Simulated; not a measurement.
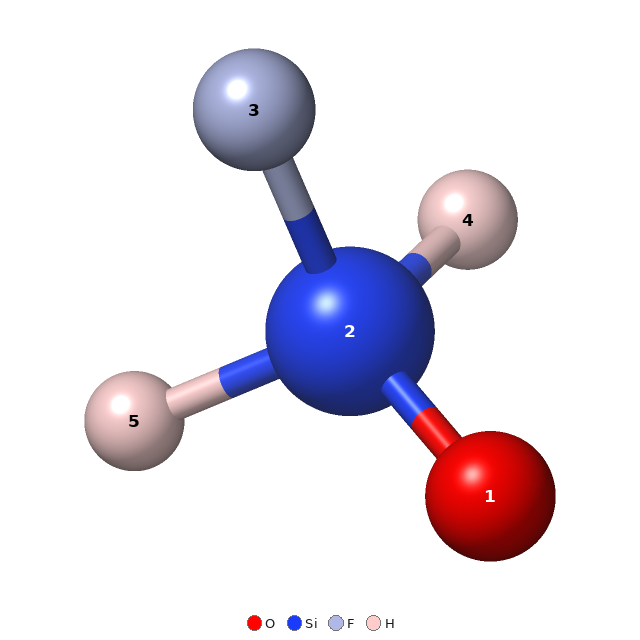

Atoms carry their numbers in the input. State: charge −1, singlet. The computed structure is the end point of a PBE0-D4/def2-TZVPD optimisation. No frequency run is at hand to confirm it as a minimum.

Question: What is the geometry at Si2?

Answer: Si2 has 4 neighbours (O1 at 1.55, F3 at 1.65, H4 at 1.52, H5 at 1.52 Å); the arrangement is tetrahedral.

Time and hardware: the PBE0-D4/def2-TZVPD relaxation behind this (5 atoms in its input) needed 13 s on 2 threads of Arm Neoverse V1. The host was shared, so the time is rough. The program was a development build.
